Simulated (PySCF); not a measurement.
## NMR shielding calculation, with input and output: C₅H₁₀O₂

- system: C₅H₁₀O₂ (isopropyl acetate)
- method: GIAO PBE/pcSseg-1 NMR shielding, non-relativistic, gas phase (PySCF 2.14.0)

The geometry comes from this level: GFN2-xTB, MD frame at 5757 fs, 800 K. Figures and captions count atoms from 1; the log counts them from 0 in places.

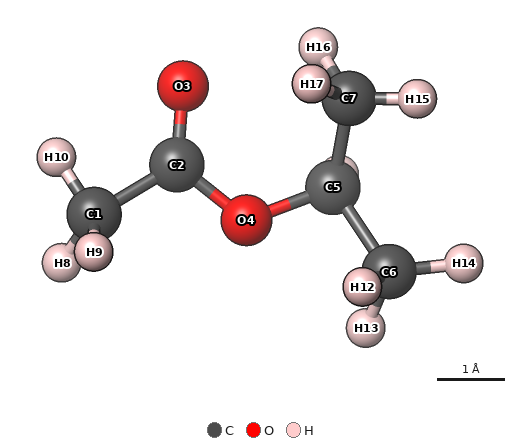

Fig. 1: The structure as given in the input (ball-and-stick view, seen at a tilt; atoms are numbered from 1 in the order of the input). Bond lengths as drawn: C–C 1.48 to 1.60 Å, C–H 1.03 to 1.19 Å and C–O 1.19 to 1.41 Å.

## The input
```
{"job": {"kind": "nmr", "xc": "PBE", "basis": "pcSseg-1", "pop": false}, "charge": 0, "multiplicity": 1}
C      4.816388    -0.374840    -1.294043
C      3.906654    -0.703925    -0.172058
O      3.461267    -1.779711     0.069977
O      3.767404     0.361844     0.625219
C      2.942657     0.281109     1.769878
C      3.414933     1.621697     2.509043
C      3.018332    -1.020754     2.460226
H      4.643295     0.285986    -2.107554
H      5.778841     0.004670    -1.024331
H      4.542714    -1.293861    -1.766802
H      1.815535     0.318777     1.408092
H      4.498526     1.567950     2.514101
H      3.202459     2.439106     1.785094
H      2.865802     1.823920     3.479277
H      2.759364    -0.764890     3.426355
H      2.423383    -1.770125     1.922299
H      4.081214    -1.552571     2.416817
```

The first line tells a small driver script what to run in PySCF; the rest is the geometry in Å.

Run as:
```bash
OMP_NUM_THREADS=1 python <driver script> task.json out
```

## The program's output
```
coarse grid: 13808 points
cycle   1  E = -346.1831595301  dE =  8.598e-01  |g| = 1.059e+00  |ddm| = 3.517e+00
cycle   2  E = -345.4759177983  dE =  7.072e-01  |g| = 2.139e+00  |ddm| = 2.764e+00
cycle   3  E = -346.3417150002  dE = -8.658e-01  |g| = 5.517e-01  |ddm| = 2.299e+00
cycle   4  E = -346.4011084061  dE = -5.939e-02  |g| = 1.402e-01  |ddm| = 4.633e-01
cycle   5  E = -346.4031928431  dE = -2.084e-03  |g| = 8.320e-02  |ddm| = 1.274e-01
cycle   6  E = -346.4045911465  dE = -1.398e-03  |g| = 1.115e-02  |ddm| = 5.916e-02
cycle   7  E = -346.4046158958  dE = -2.475e-05  |g| = 3.215e-03  |ddm| = 1.095e-02
cycle   8  E = -346.4046182161  dE = -2.320e-06  |g| = 8.248e-04  |ddm| = 3.924e-03
final grid: 132176 points
cycle   9  E = -346.4899776590  dE = -1.420e-05  |g| = 2.132e-02  |ddm| = 4.073e-02
cycle  10  E = -346.4897079878  dE =  2.697e-04  |g| = 4.349e-02  |ddm| = 3.971e-02
cycle  11  E = -346.4900584947  dE = -3.505e-04  |g| = 6.079e-03  |ddm| = 2.908e-02
cycle  12  E = -346.4900653595  dE = -6.865e-06  |g| = 1.446e-03  |ddm| = 4.785e-03
cycle  13  E = -346.4900657377  dE = -3.782e-07  |g| = 3.345e-04  |ddm| = 1.221e-03
cycle  14  E = -346.4900657629  dE = -2.518e-08  |g| = 8.771e-05  |ddm| = 3.603e-04
cycle  15  E = -346.4900657647  dE = -1.800e-09  |g| = 2.488e-05  |ddm| = 9.703e-05
cycle  16  E = -346.4900657648  dE = -1.402e-10  |g| = 4.951e-06  |ddm| = 2.432e-05
```

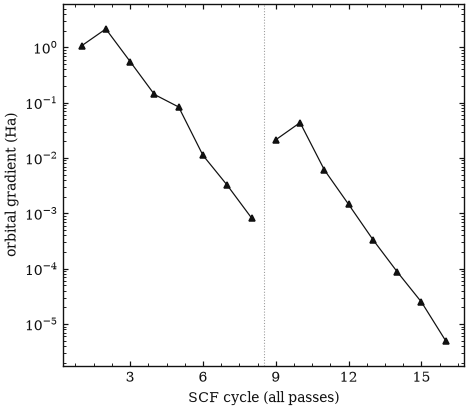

Fig. 2: Convergence of the self-consistent field: orbital gradient against the SCF cycle. The dotted line marks the change from a coarse to the final integration grid. The first 8 cycles use a coarse grid, the final grid takes over at cycle 9, and the field converges after 16 cycles in all.

```
converged SCF energy = -346.4900657648

GIAO shielding tensors (ppm)
atom      isotropic    diamagn.    paramagn.     s11        s22        s33       span
  0 C      167.312     252.686     -85.374    144.485    147.232    210.220     65.734
  1 C       13.407     251.321    -237.914    -74.363     51.440     63.143    137.506
  2 O     -120.246     408.424    -528.670   -400.043   -203.897    243.202    643.245
  3 O       74.978     406.284    -331.306    -91.430    142.301    174.062    265.492
  4 C       98.130     250.720    -152.590     76.227     88.978    129.184     52.957
  5 C      147.146     250.670    -103.524    121.436    141.168    178.834     57.399
  6 C      152.986     247.299     -94.313    137.237    156.790    164.932     27.695
  7 H       29.824      33.979      -4.155     26.645     27.461     35.367      8.723
  8 H       29.354      25.010       4.345     25.564     28.288     34.212      8.648
  9 H       29.118      25.892       3.226     23.543     30.305     33.507      9.963
 10 H       25.229      38.419     -13.190     22.606     24.171     28.909      6.303
 11 H       30.075      29.064       1.011     27.411     29.221     33.594      6.183
 12 H       29.257      32.809      -3.552     25.957     27.883     33.932      7.975
 13 H       29.268      28.718       0.550     25.693     26.975     35.136      9.443
 14 H       31.316      30.954       0.362     26.445     30.813     36.689     10.243
 15 H       26.975      31.673      -4.699     22.318     26.870     31.736      9.418
 16 H       27.930      26.133       1.797     24.636     27.451     31.704      7.069
```

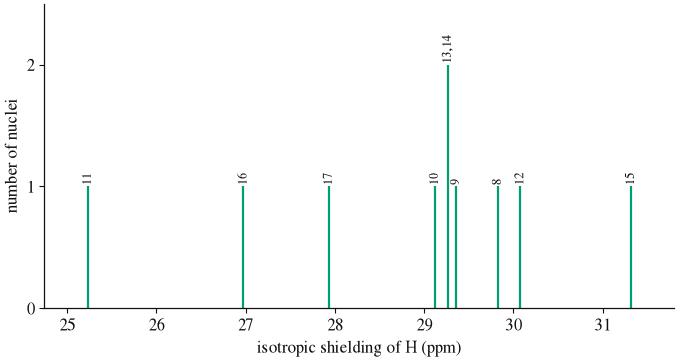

Fig. 3: Isotropic shieldings of the hydrogen nuclei in this fixed geometry, labelled by atom number; shielding grows to the right, so chemical shift grows to the left. The least shielded is H11 (25.2 ppm), the most shielded H15 (31.3 ppm).

## Key numbers

```csv
quantity,value
outcome,converged
total energy,−346.490066 hartree
HOMO,−6.27 eV
LUMO,−0.94 eV
dipole moment,1.79 D
"isotropic shielding, C",13.4 to 167.3 ppm
"isotropic shielding, O",−120.2 to 75.0 ppm
"isotropic shielding, H",25.2 to 31.3 ppm
hardware,"1 CPU thread, shared host"
wall time,34 s
peak memory,0.61 GiB
```

Hardware used: one thread of Arm Neoverse V1. The machine was shared with other jobs.
